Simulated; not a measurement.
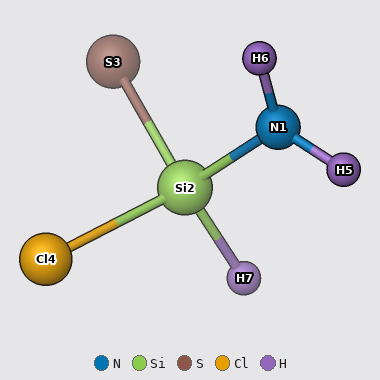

The system is ClH3NSSi, SMILES N[SiH]([S])Cl, spin multiplicity 2; the picture shows the reference structure. Coordinates scanned: (1) bond length N1–Si2; (2) dihedral H5–N1–Si2–S3. Nothing is relaxed (all other coordinates rigid). Grid: 7 × 8 points. Points are written as (first, second). Energies are in kcal/mol, from the lowest grid point. Energies and slopes of some neighbouring points disagree (a jump in structure or state, or too coarse a mesh). Method: UKS PBE0-D4/def2-SVP.

Its coordinates:

```xyz
7

N     0.3176    0.2874   -1.0382
Si   -0.2136   -0.3248    0.4610
S    -2.0223    0.6517    0.9727
Cl    0.9836    0.0933    2.1139
H     0.9054   -0.2547   -1.6609
H     0.3468    1.2817   -1.2324
H    -0.2564   -1.8027    0.3380
```

Range: bond length N1–Si2 from 1.466 to 2.386 Å; dihedral H5–N1–Si2–S3 from −180 to 135°.

Q: Predict the map.

A: The lowest grid point is at (1.772 Å, −135°). Some other grid points that lie below all their computed neighbours, which need not make them true minima: (1.772 Å, 45°) (0.17 kcal/mol higher). The highest grid point, (2.386 Å, −45°), lies 63.4 kcal/mol above the lowest.

| dihedral H5–N1–Si2–S3 ↓, bond length N1–Si2 → | 1.466 | 1.619 | 1.772 | 1.926 | 2.079 | 2.233 | 2.386 |
| --- | --- | --- | --- | --- | --- | --- | --- |
| 135 | 38.1 | 8.7 | 5.9 | 15.9 | 30.8 | 46.3 | 59.5 |
| 90 | 35.4 | 6.3 | 3.7 | 13.6 | 28.4 | 44.1 | 57.8 |
| 45 | 30.3 | 2.0 | 0.2 | 10.8 | 26.4 | 42.8 | 57.2 |
| 0 | 31.9 | 3.5 | 1.6 | 12.3 | 28.0 | 44.6 | 59.2 |
| −45 | 38.5 | 9.3 | 6.7 | 16.7 | 32.0 | 48.8 | 63.4 |
| −90 | 36.1 | 7.0 | 4.5 | 14.6 | 30.0 | 46.7 | 62.2 |
| −135 | 29.9 | 1.7 | 0.0 | 10.8 | 26.8 | 44.0 | 59.9 |
| −180 | 30.6 | 2.4 | 0.6 | 11.4 | 27.4 | 44.6 | 59.9 |

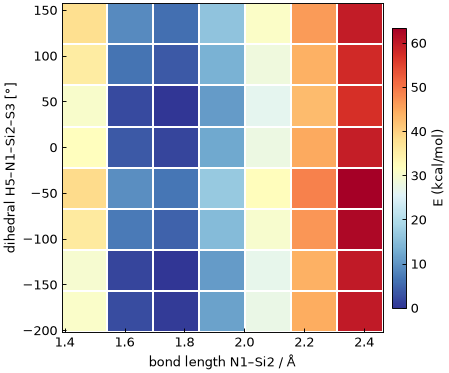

In the figure: one coloured cell a grid point.

Time for the 56 points that were run: 17 min on 1 thread of Arm Neoverse V1, with other jobs on the host.
